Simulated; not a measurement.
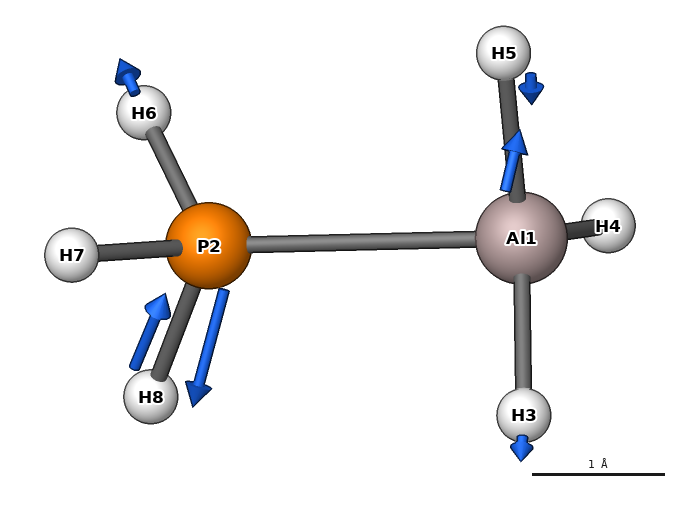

Arrows show the forces on the atoms, 0.5 Å of arrow for 1 eV/Å; forces under a tenth of the largest aren't drawn. Level of theory: ωB97M-V/def2-TZVPP.

> On which atom is the force largest, and how large is it?

On P2: 1.90 eV/Å.

> Along which bond is the force strongest?

P2–H8, now 1.483 Å: the forces pull its atoms together, so a first step downhill shortens it.

List the force components in the frame of the picture (x right, y up, z towards the viewer), in eV/Å.

```tsv
atom	Fx	Fy	Fz
Al1	0.23	0.95	−0.07
P2	−0.48	−1.79	−0.39
H3	−0.03	−0.38	0.21
H4	−0.03	−0.05	0.11
H5	0.02	−0.47	−0.23
H6	−0.24	0.54	−0.36
H7	0.06	0.08	−0.08
H8	0.47	1.14	0.81
```

Time and hardware: the wB97M-V/def2-TZVPP run behind this (8 atoms in its input) took 3.4 s on 2 threads (processor not recorded). The program was a development build.
